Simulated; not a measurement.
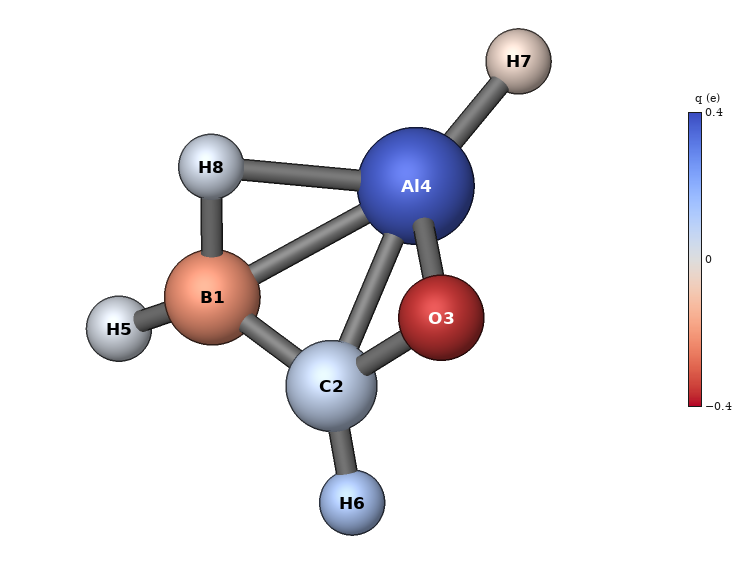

Atoms are coloured by their Mulliken charges. The computed structure is the end point of a PBE0-D4/def2-TZVP optimisation. No frequency run is at hand to confirm it as a minimum. Method: RKS PBE0-D4/def2-TZVP.

Which atom carries the highest charge (most positive or least negative)?

Answer. Al4 (0.36 e).

And the lowest?

Answer. O3 (−0.36 e).

Give the Mulliken charges atom by atom.

```json
{"atom": "B1", "value (e)": "−0.21"}
{"atom": "C2", "value (e)": "0.07"}
{"atom": "O3", "value (e)": "−0.36"}
{"atom": "Al4", "value (e)": "0.36"}
{"atom": "H5", "value (e)": "0.02"}
{"atom": "H6", "value (e)": "0.12"}
{"atom": "H7", "value (e)": "−0.05"}
{"atom": "H8", "value (e)": "0.04"}
```

Mulliken values depend strongly on the basis set and can even reverse the polarity of a bond.

The PBE0-D4/def2-TZVP run behind this (8 atoms in its input) took 28 s (wall time) on 2 threads of Arm Neoverse V2. The command was `dft run in.yaml --threads 2 --pin off --events-out ev --progress --plain --max-ram 4352MiB`. The host was shared, and the program was a development build.
